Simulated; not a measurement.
## AlN (honeycomb monolayer): G0W0 under other settings

A base run on AlN (honeycomb monolayer), then changed inputs.

Main program and level: unnamed code; G0W0 on PBE, plane waves, PAW; PAW set soft_1.

In doubt: GW ran without a cut-off Coulomb interaction for the vacuum (step 4), so the values of those runs are not to be relied on.

## 1. Set-up

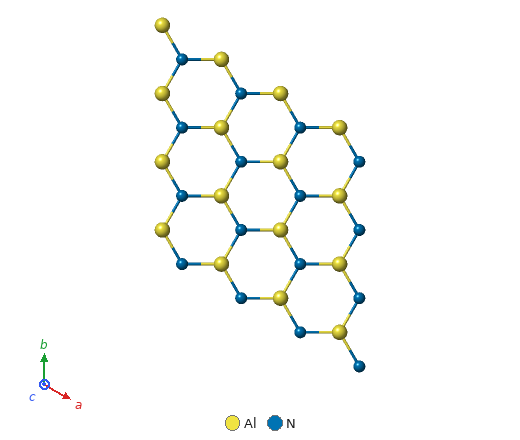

The cell as given, from above (aluminium yellow, nitrogen blue). 4×4×1 cells are drawn.

The cell holds 2 atoms: 1 Al and 1 N. Its edges and angles: a = 3.126 Å, b = 3.126 Å, c = 23.200 Å, α = 90.0°, β = 90.0°, γ = 120.0°. Vacuum lies along c.

The structure was relaxed with PBE. The runs that relaxed it are not among those shown. The Coulomb interaction is cut off across the vacuum.

## 2. The base run: 3×3×1 mesh, 176 empty bands, screening to 54 eV, PAW set soft_1 files

G0W0 replaces the xc potential by the self-energy, built once from these orbitals. Only a window of levels is corrected, while the sums run over the empty bands that the input names. This step takes PAW set soft_1 files.

Contents of input.yaml:

```yaml
crystal:
  lattice:
    - [3.1264613863, 0.0, 0.0]
    - [-1.5632306931, 2.7075949845, 0.0]
    - [0.0, 0.0, 23.2]
  atoms:
    - { symbol: Al, position: [0.3333333333, 0.6666666667, 0.5000000517] }
    - { symbol: "N", position: [0.6666666667, 0.3333333333, 0.4999999483] }
  periodic: [true, true, false]
kpoints:
  mp_grid: { grid: [3, 3, 1] }
hamiltonian:
  xc: pbe
  pseudopotentials: { kind: paw, paw: { folder: soft_1 } }
scf:
  occupations: { method: fixed }
gw:
  n_empty_bands: 176
  ecut_chi: 54.0
  qp_bands: [v2, c2]
  qp_kpoints: band_edges
  screening: { model: contour_deformation }
```

Launch:

```sh
$ dft run input.yaml --threads 4 --pin off --max-ram 17510MiB --backend cpu --events-out ev --progress --plain --runs-dir out
```

Numbers of over 12 decimals in the logs are rounded to 6 here.

Output:

```text
Warning: the atoms were moved onto the symmetric positions of the space group found under crystal.symmetry.tolerance 1.0e-5 (fractional; no operation is sought that the atoms, as they stand in a round, miss by more than twice it, and no atom is moved by as much as it), and the run uses the moved positions. Before a round's move an operation carried an atom to 2.40e-6 Å from where it should land, the largest such dist [...]
Engine: dft, aarch64-unknown-linux-gnu
Pseudopotentials: kind: paw
Pseudopotential: Al, paw, valence charge 3, recommended cutoff 420 eV (normal), soft_1/Al.paw
Pseudopotential: N, paw, valence charge 5, recommended cutoff 420 eV (normal), soft_1/N.paw
Functional definition: PBE
  parameter kappa = 0.804
  parameter beta = 0.066725
  exchange = pbe_x(kappa = kappa, mu = beta*pi^2/3)
  correlation = pbe_c(beta = beta)
Crystal: 2 atoms, lattice volume = 196.392 Å³
Basis set: ecut = 420 eV, 3809 PW (Γ)
Bands: 8, of which v1, the nominal top of the filled ones, is band 4 counted from 1 (3 counted from 0)
Symmetry: 12 space group operations
Space group: P-6m2 (ITA 187), of the structure as read, at distance tolerance 5.8e-5 Å
k-points: 3 of 9 (time reversal used)
Non-local potential: Al, projectors of the file, l = 0: 2, l = 1: 2, l = 2: 1
Non-local potential: N, projectors of the file, l = 0: 2, l = 1: 2, l = 2: 1
PAW form: soft (Blöchl's): semilocal exchange-correlation on the pseudo side does not see the compensation charge
PAW one-centre angular grid: Al, 110 points (default); XC on 64 Gauss nodes
PAW one-centre angular grid: N, 110 points (default); XC on 64 Gauss nodes
Initial density: superposition of atomic densities (neutral atoms: chi_scale 0, normalization atom)
Initial wavefunctions: pseudopotential atomic-orbital guess
Functional: x = pbe(κ = 0.804, μ = 0.219515), c = pbe(β = 0.066725)
SCF iter   1: F=—  HF=-927.097621 eV  |F-HF|=—  |Δ(HF+E_count)|=         —  Δρ=6.87e-2  dr2=1.29e1  ethr=3.10e-3  ⟨swp⟩=5.7  Hψ=189  notcnv=0  defer=6
preconditioner: auto → none  [insulator: Δε(μ)=6.060 eV  Ē_g=15.177 eV  n_scr=10 (ndim 8)  ℏωp=7.5 eV  f_vac=0.744  ε∞_Penn≈1.2]
SCF iter   2: F=—  HF=-924.104059 eV  |F-HF|=—  |Δ(HF+E_count)|=    2.99e0  Δρ=4.76e-2  dr2=3.37e0  ethr=3.10e-3  ⟨swp⟩=5.0  Hψ=103  notcnv=0  defer=6
SCF iter   3: F=—  HF=-923.204962 eV  |F-HF|=—  |Δ(HF+E_count)|=   8.99e-1  Δρ=1.07e-2  dr2=1.60e-1  ethr=3.10e-3  ⟨swp⟩=3.3  Hψ=75  notcnv=0  defer=6
SCF iter   4: F=—  HF=-923.173680 eV  |F-HF|=—  |Δ(HF+E_count)|=   3.13e-2  Δρ=2.60e-3  dr2=2.31e-2  ethr=2.00e-3  ⟨swp⟩=3.0  Hψ=52  notcnv=0  defer=6
SCF iter   5: F=—  HF=-923.166750 eV  |F-HF|=—  |Δ(HF+E_count)|=   6.93e-3  Δρ=9.36e-4  dr2=2.80e-3  ethr=2.89e-4  ⟨swp⟩=2.3  Hψ=43  notcnv=0  defer=6
SCF iter   6: F=—  HF=-923.165881 eV  |F-HF|=—  |Δ(HF+E_count)|=   8.70e-4  Δρ=1.03e-4  dr2=3.54e-5  ethr=3.50e-5  ⟨swp⟩=2.7  Hψ=41  notcnv=0  defer=6
SCF iter   7: F=—  HF=-923.165866 eV  |F-HF|=—  |Δ(HF+E_count)|=   1.45e-5  Δρ=3.95e-5  dr2=5.82e-6  ethr=4.43e-7  ⟨swp⟩=2.3  Hψ=39  notcnv=0  defer=6
SCF iter   8: F=-923.165865 eV  HF=-923.165865 eV  |F-HF|=1.75e-8  |Δ(HF+E_count)|=   1.52e-6  Δρ=4.08e-6  dr2=3.15e-8  ethr=1.25e-9  ⟨swp⟩=9.0  Hψ=230  notcnv=0
SCF 1 converged in 8 iterations: F = -923.165865 eV  dr2 = 3.15e-8
[...]
NSCF: frozen V_eff on 3 k-points
G₀W₀ screening: q 1/3
[... further progress lines ...]
NSCF: frozen V_eff on 1 k-points
SCF converged after 8 iterations
Free energy (F): -923.165865 eV
Harris-Foulkes:  -923.165865 eV  (|F-HF|=1.75e-8)
Internal energy: -923.165865 eV  (E = F + TS)
E sigma→0 (E₀):  -923.165865 eV
Fermi energy:    -5.289115 eV
--- Per-component energies (eV) ---
  E_band       = -79.933370
  E_kinetic    = 153.348018
  E_local      = -3797.404972  (includes V_loc(G=0)·N_el)
  E_nonlocal   = 44.947028
  E_hartree    = 1823.906508
  E_xc         = -97.286877
  E_vxc        = -104.499266  (∫ρ·V_xc dr)
  E_paw        = -597.916123  (= ΣΔE_a)
  E_vpaw       = -24.133273  (= ΣTr[D̂ρ^β])
  E_aug_tail   = 0.000873  (compensation charges beyond the density's cutoff)
  E_ewald      = 1547.239682
  E_smearing   = -0.000000  (= −TS)
  E_closure    = 0.000000  (closes the sum)
  Σ components = -923.165865   (vs F -923.165865, Δ=0.00e0)
--- Band table (eV) ---
  k-point 0: bands = ["-18.9502", "-7.5528", "-5.9850", "-5.9850", "-2.4067", "-0.4437 (-0.4496°)", "0.1777", "0.6990"]
  k-point 1: bands = ["-17.9851", "-9.2053", "-6.5549", "-6.2391", "0.0065", "0.4736 (0.4737°)", "2.3149", "2.4457"]
  k-point 2: bands = ["-17.3753", "-9.1138", "-8.8819", "-5.2891", "0.7123", "2.7826", "2.9771", "3.8468"]
  ° read free of the cell's end (the report's vacuum.weakly_bound_levels)
--- G₀W₀: contour deformation, 6 samples at zero and on the imaginary axis and 1 off it, 9 q-points, 176 empty bands' worth ---
  eigenvalues of the whole cell's RPA ε∞ on this k-mesh (on a slab, of 1 + 4πα/V) = 1.1073, 1.6053, 1.6053; static W/v taken at q = 0 is 0.731472
  gw.qp_kpoints: band_edges: 3 of 3 stored k-points solved, in 1 pass; an edge of the gap read off the rows below is read off those points alone
    ik  band        ε_KS         Σx   Σc(E_QP)       V_xc       Z   E_QP_lin       E_QP  E_QP is
     0     3     -5.9850   -22.3938     3.6523   -17.8043  0.7511    -6.9440    -6.9222  root
     0     4     -5.9850   -22.3938     3.6523   -17.8043  0.7511    -6.9440    -6.9222  root
     0     5     -2.4067    -4.2420    -2.4808    -7.5782  0.8331    -1.5378    -1.5514  root
     0     6     -0.4437    -1.6594    -1.1420    -3.3298  0.8930     0.0884     0.0847  root
     1     3     -6.5549   -22.1731     3.7123   -17.4283  0.7474    -7.6155    -7.5874  root
     1     4     -6.2391   -17.9703     2.8956   -13.8751  0.7533    -7.4783    -7.4388  root
     1     5      0.0065    -3.9979    -2.6916    -7.6691  0.8219     1.0073     0.9860  root
     1     6      0.4736    -4.4259    -2.6187    -8.1350  0.8189     1.5958     1.5640  root
     2     3     -8.8819   -20.2962     3.9529   -15.0592  0.7233   -10.2237   -10.1660  root
     2     4     -5.2891   -19.5246     2.9124   -15.6001  0.7549    -6.3263    -6.3012  root
     2     5      0.7123    -3.8992    -3.3793    -8.3252  0.7979     1.7867     1.7590  root
     2     6      2.7826    -5.2493    -3.6830   -10.2204  0.7536     4.1207     4.0707  root
```

It took 6.2 s on 4 threads of Arm Neoverse V1, shared host; peak memory 0.8 GiB.

In the SCF lines HF is the Harris–Foulkes energy and dr2 the Hartree energy of the density residual, in eV; the loop may stop once dr2 is under the threshold and the program's other checks hold. Hψ counts applications of the Hamiltonian.

Numbers from this step:

```yaml
bands_summed: 180
plane_waves_in_the_screening_matrix: 153
q_points_in_the_mesh: 9
g0w0_gap_on_the_mesh: 4.750 eV
k_of_the_valence_top: 0.3333, 0.3333, 0
k_of_the_conduction_bottom: 0, 0, 0
starting_gap_on_the_mesh: 2.882 eV
z_at_the_valence_top: 0.7549
z_at_the_conduction_bottom: 0.8331
least_direct_g0w0_gap_on_the_computed_points: 5.371 eV
```

The gap on the mesh goes from 2.88 eV to 4.75 eV, a correction of +1.87 eV. Between the two edge states, bare exchange in place of the xc potential would open the gap by 7.26 eV, and correlation takes back 5.39 eV.

## 3. Variant: taller cell

The cell differs from the one that the last finished run ended in (c 23.200 → 35.200 Å).

input.yaml, the sections that differ from step 2:

```yaml
crystal:
  lattice:
    - [3.1264613863, 0.0, 0.0]
    - [-1.5632306931, 2.7075949845, 0.0]
    - [0.0, 0.0, 35.2]
  atoms:
    - { symbol: Al, position: [0.3333333333, 0.6666666667, 0.5000000341] }
    - { symbol: "N", position: [0.6666666667, 0.3333333333, 0.4999999659] }
  periodic: [true, true, false]
gw:
  n_empty_bands: 268
  ecut_chi: 54.0
  qp_bands: [v2, c2]
  qp_kpoints: band_edges
  screening: { model: contour_deformation }
# kpoints, hamiltonian, scf: as in step 2
```

Output:

```text
[...]
Crystal: 2 atoms, lattice volume = 297.975 Å³
Basis set: ecut = 420 eV, 5769 PW (Γ)
Bands: 8, of which v1, the nominal top of the filled ones, is band 4 counted from 1 (3 counted from 0)
[... 1 set-up line as in the run before ...]
[...]
k-points: 3 of 9 (time reversal used)
[...]
SCF iter   1: F=—  HF=-927.097901 eV  |F-HF|=—  |Δ(HF+E_count)|=         —  Δρ=5.58e-2  dr2=1.29e1  ethr=3.10e-3  ⟨swp⟩=6.3  Hψ=194  notcnv=0  defer=5
[...]
SCF iter   8: F=-923.165800 eV  HF=-923.165800 eV  |F-HF|=3.53e-8  |Δ(HF+E_count)|=   3.53e-7  Δρ=5.17e-6  dr2=5.47e-8  ethr=1.25e-9  ⟨swp⟩=8.7  Hψ=229  notcnv=0
SCF 1 converged in 8 iterations: F = -923.165800 eV  dr2 = 5.47e-8
[...]
NSCF: frozen V_eff on 3 k-points
G₀W₀ screening: q 1/3
[... further progress lines ...]
[...]
SCF converged after 8 iterations
Free energy (F): -923.165800 eV
[...]
Internal energy: -923.165800 eV  (E = F + TS)
E sigma→0 (E₀):  -923.165800 eV
Fermi energy:    -5.288698 eV
[...]
--- Band table (eV) ---
[...]
° read free of the cell's end (the report's vacuum.weakly_bound_levels)
[...]
0     3     -5.9846   -22.3938     3.6476   -17.8043  0.7509    -6.9486    -6.9266  root
     0     4     -5.9846   -22.3938     3.6476   -17.8043  0.7509    -6.9486    -6.9266  root
     0     5     -2.4063    -4.2421    -2.4811    -7.5781  0.8331    -1.5379    -1.5515  root
     0     6     -0.4492    -1.6084    -1.1123    -3.2313  0.8954     0.0649     0.0615  root
     1     3     -6.5545   -22.1732     3.7076   -17.4284  0.7473    -7.6201    -7.5917  root
     1     4     -6.2387   -17.9702     2.8908   -13.8750  0.7533    -7.4830    -7.4431  root
     1     5      0.0069    -3.9980    -2.6936    -7.6690  0.8219     1.0054     0.9843  root
     1     6      0.4741    -4.4260    -2.6209    -8.1348  0.8191     1.5937     1.5620  root
     2     3     -8.8814   -20.2962     3.9480   -15.0592  0.7233   -10.2287   -10.1705  root
     2     4     -5.2887   -19.5245     2.9066   -15.6001  0.7548    -6.3320    -6.3065  root
     2     5      0.7128    -3.8992    -3.3820    -8.3249  0.7979     1.7840     1.7565  root
     2     6      2.7830    -5.2494    -3.6866   -10.2202  0.7535     4.1163     4.0673  root
```

Elapsed: 17 s, on 4 threads; peak memory 1.5 GiB; 62 s of CPU time.

The G0W0 gap on the mesh is 4.755 eV.

Against the base:

| setting | base | variant |
| --- | --- | --- |
| empty bands | 176 | 268 |
| cell height (Å) | 23.2 | 35.2 |

| quantity | variant | base |
| --- | --- | --- |
| starting gap on the mesh | 2.882 | 2.882 |
| G0W0 gap on the mesh | 4.755 | 4.750 |
| least direct G0W0 gap on the computed points | 5.375 | 5.371 |
| Z at the valence top | 0.755 | 0.755 |
| Z at the conduction bottom | 0.833 | 0.833 |

## 4. Variant: repeated sheets, Coulomb interaction not cut

The cell differs from the one that the last finished run ended in (c 35.200 → 24.000 Å).

input.yaml, the sections that differ from step 3:

```yaml
crystal:
  lattice:
    - [3.1264613863, 0.0, 0.0]
    - [-1.5632306931, 2.7075949845, 0.0]
    - [0.0, 0.0, 24.0]
  atoms:
    - { symbol: Al, position: [0.3333333333, 0.6666666667, 0.50000005] }
    - { symbol: "N", position: [0.6666666667, 0.3333333333, 0.49999995] }
  periodic: [true, true, true]
gw:
  n_empty_bands: 183
  ecut_chi: 54.0
  qp_bands: [v2, c2]
  qp_kpoints: band_edges
  screening: { model: contour_deformation }
# kpoints, hamiltonian, scf: as in step 3
```

Output:

```text
[...]
Crystal: 2 atoms, lattice volume = 203.165 Å³
Basis set: ecut = 420 eV, 3945 PW (Γ)
Bands: 8, of which v1, the nominal top of the filled ones, is band 4 counted from 1 (3 counted from 0)
[... 1 set-up line as in the run before ...]
[...]
k-points: 3 of 9 (time reversal used)
[...]
SCF iter   1: F=—  HF=-927.096942 eV  |F-HF|=—  |Δ(HF+E_count)|=         —  Δρ=6.77e-2  dr2=1.29e1  ethr=3.10e-3  ⟨swp⟩=5.3  Hψ=174  notcnv=0  defer=4
[...]
SCF iter   8: F=-923.165785 eV  HF=-923.165785 eV  |F-HF|=1.03e-9  |Δ(HF+E_count)|=   5.88e-8  Δρ=1.24e-6  dr2=2.13e-9  ethr=1.25e-9  ⟨swp⟩=7.0  Hψ=160  notcnv=0
SCF 1 converged in 8 iterations: F = -923.165785 eV  dr2 = 2.13e-9
[...]
G₀W₀ screening: q 1/3
[... further progress lines ...]
[...]
SCF converged after 8 iterations
Free energy (F): -923.165785 eV
[...]
Internal energy: -923.165785 eV  (E = F + TS)
E sigma→0 (E₀):  -923.165785 eV
Fermi energy:    -4.012333 eV
[...]
--- Band table (eV) ---
[...]
bands read: the sum over 187 bands ends inside a degenerate multiplet in 1 slot, whose members it reads at an even weight; the widest, k=0: bands 187 to 188 (counted from 1) at 1/2 each
[...]
0     3     -4.7083   -22.4079     3.6973   -17.8043  0.7483    -5.6353    -5.6147  root
     0     4     -4.7083   -22.4079     3.6973   -17.8043  0.7483    -5.6353    -5.6147  root
     0     5     -1.1301    -4.1868    -2.5291    -7.5779  0.8298    -0.2540    -0.2682  root
     0     6      0.8296    -1.6366    -1.1713    -3.2867  0.8900     1.3116     1.3084  root
     1     3     -5.2782   -22.1891     3.7575   -17.4283  0.7447    -6.3083    -6.2815  root
     1     4     -4.9624   -18.0272     2.9534   -13.8749  0.7506    -6.2015    -6.1613  root
     1     5      1.2830    -3.9634    -2.7362    -7.6687  0.8187     2.2734     2.2521  root
     1     6      1.7502    -4.4090    -2.6592    -8.1345  0.8157     2.8472     2.8165  root
     2     3     -7.6052   -20.3195     3.9984   -15.0591  0.7208    -8.9232    -8.8672  root
     2     4     -4.0123   -19.5628     2.9626   -15.5999  0.7522    -5.0375    -5.0126  root
     2     5      1.9889    -3.8747    -3.4215    -8.3251  0.7949     3.0450     3.0178  root
     2     6      4.0592    -5.2492    -3.7171   -10.2202  0.7509     5.3605     5.3131  root
```

Elapsed: 6.2 s, on 4 threads; peak memory 0.84 GiB; 22 s of CPU time.

Against the base:

| setting | base | variant |
| --- | --- | --- |
| empty bands | 176 | 183 |
| cell height (Å) | 23.2 | 24.0 |
| Coulomb cut-off | across the vacuum | none |

| quantity | variant | base |
| --- | --- | --- |
| starting gap on the mesh | 2.882 | 2.882 |
| G0W0 gap on the mesh | 4.744 | 4.750 |
| least direct G0W0 gap on the computed points | 5.347 | 5.371 |
| Z at the valence top | 0.752 | 0.755 |
| Z at the conduction bottom | 0.830 | 0.833 |

## 5. Results

```json
{
  "base": "4.75 eV, 6.2 s",
  "taller cell": "4.76 eV, 17 s",
  "repeated sheets, Coulomb interaction not cut": "4.74 eV, 6.2 s"
}
```

In words: Taller cell: the gap moves by +0.01 eV and the time by a factor of 2.8. The variant differs from the base in empty bands and cell height together, so the change can't be laid to one of them. Repeated sheets, Coulomb interaction not cut: the gap moves by −0.01 eV; such settings are too crude to quote. The variant differs from the base in empty bands, cell height and Coulomb cut-off together, so the change can't be laid to one of them. All runs here use a coarse mesh and modest cutoffs; they test settings and are not final values. Mesh or cutoff lie under what a gap needs, so these runs test behaviour and cost; their gaps are not to be quoted. The mesh in the plane is coarse for a sheet; gap and any exciton binding can still move on denser ones.

[Paths, hosts, dates, memory and timing lines, banners, echoed tables and standing remarks are left out of the program output.]

[Logs are printed without paths, hosts, clocks, repeated set-up lines and the standing remarks that a program may print on its own settings, such as how far it seeks lower states.]

[Runs of the session that timed out or met a known fault of the program may be left out.]

[Cells called generated may have been cut or substituted from an entry of the Crystallography Open Database or the Materials Project.]

[Hosts, paths, dates, database ids (printed as entryN), source tags and the programs' standing remarks are cut or masked in the printed files.]
